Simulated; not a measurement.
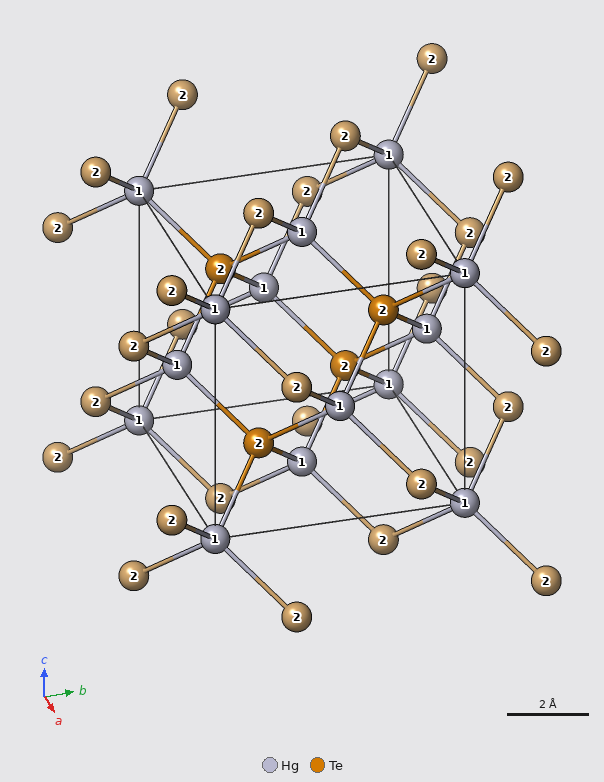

*The structure (ball-and-stick view of the cell 4 times as large as that of the calculation, set on its symmetry axes, seen at an oblique angle; neighbours outside the cell are drawn fainter; atoms are numbered from 1 in the order of the input). An atom can appear more than once, as a periodic image.*

Near neighbours in the periodic cell (some may lie outside the picture): Hg has 4 Te at 2.79 Å; Te has 4 Hg at 2.79 Å.

## HgTe: single-point calculation

The run: single-point calculation of HgTe (F-43m, 2 atoms in the cell). Method and program: DFT PBE, scalar-relativistic, plane waves, PAW, no spin polarisation.

The structure was built on a prototype by a generator; it need not be a known phase. Figures and captions count atoms from 1; the log counts them from 0 in places.

## Input file
```yaml
crystal:
  lattice:
    - [0.0, 3.2234988908, 3.2234988908]
    - [3.2234988908, 0.0, 3.2234988908]
    - [3.2234988908, 3.2234988908, 0.0]
  atoms:
    - { symbol: Hg, position: [0.0, 0.0, 0.0] }
    - { symbol: Te, position: [0.25, 0.25, 0.25] }
basis:
  ecutwfc: 420
kpoints:
  mp_grid: { grid: [6, 6, 6] }
hamiltonian:
  xc: pbe
scf:
  occupations: { method: gaussian, width: 0.1 }
output:
  forces: true
  stress: true
  eigenvalues: true
```

Machine: 4 threads of Arm Neoverse V2, 24 GiB of memory available, shared host.

Launch command:
```bash
dft run input.yaml --threads 4 --pin off --max-ram 9216MiB --backend cpu --events-out ev --progress --plain --runs-dir out
```

## What the program printed
```
Engine: dft, aarch64-unknown-linux-gnu
Pseudopotentials: kind: paw
Pseudopotential: Hg, paw, valence charge 20, recommended cutoff 420 eV (normal), Hg.paw
Pseudopotential: Te, paw, valence charge 16, recommended cutoff 420 eV (normal), Te.paw
Functional definition: PBE
  parameter kappa = 0.804
  parameter beta = 0.06672455060314922
  exchange = pbe_x(kappa = kappa, mu = beta*pi^2/3)
  correlation = pbe_c(beta = beta)
Crystal: 2 atoms, lattice volume = 66.990 Å³
Basis set: ecut = 420 eV, 1363 PW (Γ), exchange–correlation on 64×64×64 points (8 copies of the dense FFT grid, shifted against one another)
Bands: 22, of which v1, the nominal top of the filled ones, is band 18 counted from 1 (17 counted from 0)
Symmetry: 24 space group operations
Space group: F-43m (ITA 216), of the structure as read, at distance tolerance 4.1e-5 Å
k-points: 16 of 216 (time reversal used)
Non-local potential: Hg, projectors of the file, l = 0: 3, l = 1: 2, l = 2: 2, l = 3: 1
Non-local potential: Te, projectors of the file, l = 0: 2, l = 1: 2, l = 2: 2, l = 3: 2
PAW form: soft (Blöchl's): semilocal exchange-correlation on the pseudo side does not see the compensation charge
PAW one-centre angular grid: Hg, 590 points (default); XC on 64 Gauss nodes
PAW one-centre angular grid: Te, 590 points (default); XC on 64 Gauss nodes
Initial density: superposition of atomic densities (neutral atoms: chi_scale 0, normalization atom), corrected by the library's trained network
Initial wavefunctions: pseudopotential atomic-orbital guess
Functional: x = pbe(κ = 0.804, μ = 0.2195149727645171), c = pbe(β = 0.06672455060314922)
SCF iter   1: F=—  HF=-20793.661664 eV  |F-HF|=—  |Δ(HF+E_count)|=         —  Δρ=1.04e-3  dr2=1.51e-3  ethr=1.77e-3  ⟨swp⟩=5.9  Hψ=1632  notcnv=0
preconditioner: auto → none  [insulator: Δε(μ)=0.699 eV  Ē_g=10.658 eV  σ=0.100 eV  W_gap=0.67  n_scr=14 (ndim 8)  ℏωp=19.2 eV  f_vac=0.182  D(μ)=0.14/eV (n_scr^D=0)  ε∞_Penn≈4.3]
SCF iter   2: F=—  HF=-20793.661550 eV  |F-HF|=—  |Δ(HF+E_count)|=   1.14e-4  Δρ=5.03e-4  dr2=1.92e-4  ethr=4.18e-6  ⟨swp⟩=3.4  Hψ=818  notcnv=0
SCF iter   3: F=—  HF=-20793.661623 eV  |F-HF|=—  |Δ(HF+E_count)|=   7.30e-5  Δρ=2.13e-4  dr2=2.81e-5  ethr=5.33e-7  ⟨swp⟩=2.1  Hψ=491  notcnv=0
SCF iter   4: F=—  HF=-20793.661669 eV  |F-HF|=—  |Δ(HF+E_count)|=   4.64e-5  Δρ=9.08e-5  dr2=6.65e-6  ethr=7.80e-8  ⟨swp⟩=2.1  Hψ=486  notcnv=0
SCF iter   5: F=—  HF=-20793.661685 eV  |F-HF|=—  |Δ(HF+E_count)|=   1.61e-5  Δρ=2.42e-5  dr2=4.02e-7  ethr=1.85e-8  ⟨swp⟩=2.0  Hψ=497  notcnv=0
SCF iter   6: F=-20793.661687 eV  HF=-20793.661687 eV  |F-HF|=6.10e-8  |Δ(HF+E_count)|=   1.42e-6  Δρ=5.10e-6  dr2=1.78e-8  ethr=2.78e-10  ⟨swp⟩=7.2  Hψ=1633  notcnv=0
SCF 1 converged in 6 iterations: F = -20793.661687 eV  dr2 = 1.78e-8
  greatest PAW one-centre occupation: 1.000 electrons in one spin orbital (limit 2), on the Hg atom at site 0 (counted from 0), in its partial waves of l = 0
SCF converged after 6 iterations
Free energy (F): -20793.661687 eV
Harris-Foulkes:  -20793.661687 eV  (|F-HF|=6.10e-8)
Internal energy: -20793.660973 eV  (E = F + TS)
E sigma→0 (E₀):  -20793.661330 eV
Entropy (-TS):   -0.000714 eV (-0.357 meV/atom)
Fermi energy:    8.900379 eV
--- Per-component energies (eV) ---
  E_band       = -767.639370
  E_kinetic    = 784.882682
  E_local      = -4786.834782  (includes V_loc(G=0)·N_el)
  E_nonlocal   = -237.937784
  E_hartree    = 2329.935928
  E_xc         = -345.005668
  E_vxc        = -366.856433  (∫ρ·V_xc dr)
  E_paw        = -14606.652106  (= ΣΔE_a)
  E_vpaw       = -820.765808  (= ΣTr[D̂ρ^β])
  E_aug_tail   = 0.000719  (compensation charges beyond the density's cutoff)
  E_ewald      = -3932.049962
  E_smearing   = -0.000714  (= −TS)
  E_closure    = 0.000000  (closes the sum)
  Σ components = -20793.661687   (vs F -20793.661687, Δ=0.00e0)
--- Forces (eV/Å), atoms counted from 1 ---
  atom   1  Hg     0.00000000     0.00000000    -0.00000000
  atom   2  Te    -0.00000000     0.00000000    -0.00000000
  max |Σ_I F_I| component: 1.04e-16 eV/Å
--- Stress (GPa, compression-positive) ---
        4.136070       0.000000       0.000000
       -0.000000       4.136070       0.000000
       -0.000000       0.000000       4.136070
  P = ⅓ Tr σ = 4.1361 GPa (41.361 kbar)
--- Band table (eV; the first three rows and the last of 16) ---
  k-point 0: bands = ["-106.0685", "-54.5265", "-54.5265", "-54.5265", "-27.8817", "-27.8817", "-27.8817", "-27.8734", "-27.8734", "-3.1715", "1.4698", "1.4698", "1.4698", "2.0090", "2.0090", "8.1684", "8.8699", "8.8699", "8.8699", "13.1002", "13.1002", "13.1002"]
  k-point 1: bands = ["-106.0685", "-54.5266", "-54.5265", "-54.5265", "-27.8818", "-27.8817", "-27.8817", "-27.8733", "-27.8733", "-3.0364", "1.5066", "1.5066", "1.5266", "2.0061", "2.0061", "6.5127", "8.5755", "8.5755", "9.6859", "13.1578", "13.4788", "13.4788"]
  k-point 2: bands = ["-106.0685", "-54.5266", "-54.5265", "-54.5265", "-27.8820", "-27.8816", "-27.8816", "-27.8733", "-27.8733", "-2.7459", "1.5705", "1.5705", "1.8210", "2.0156", "2.0156", "4.5221", "8.0842", "8.0842", "9.6815", "13.8825", "13.8825", "14.7191"]
  k-point 15: bands = ["-106.0685", "-54.5266", "-54.5266", "-54.5266", "-27.8823", "-27.8816", "-27.8812", "-27.8734", "-27.8730", "-2.3867", "1.6856", "1.7618", "1.8867", "2.0262", "2.6029", "3.3297", "6.2614", "6.3501", "11.6350", "12.5390", "15.3478", "15.5468"]
```

## Results in brief

```csv
quantity,value
outcome,converged
space group (tolerance 0.01 Å),F-43m (216)
electrons treated,36
free energy,−20793.6617 eV
Fermi energy,8.900 eV
gap on the k-point mesh,none (metallic)
pressure,4.14 GPa
largest force (length of the vector),under 0.001 eV/Å
wall time,0.62 s (CPU time 1.9 s)
peak memory,0.35 GiB
```

## Notes

Spin–orbit coupling is left out, which matters for Hg.
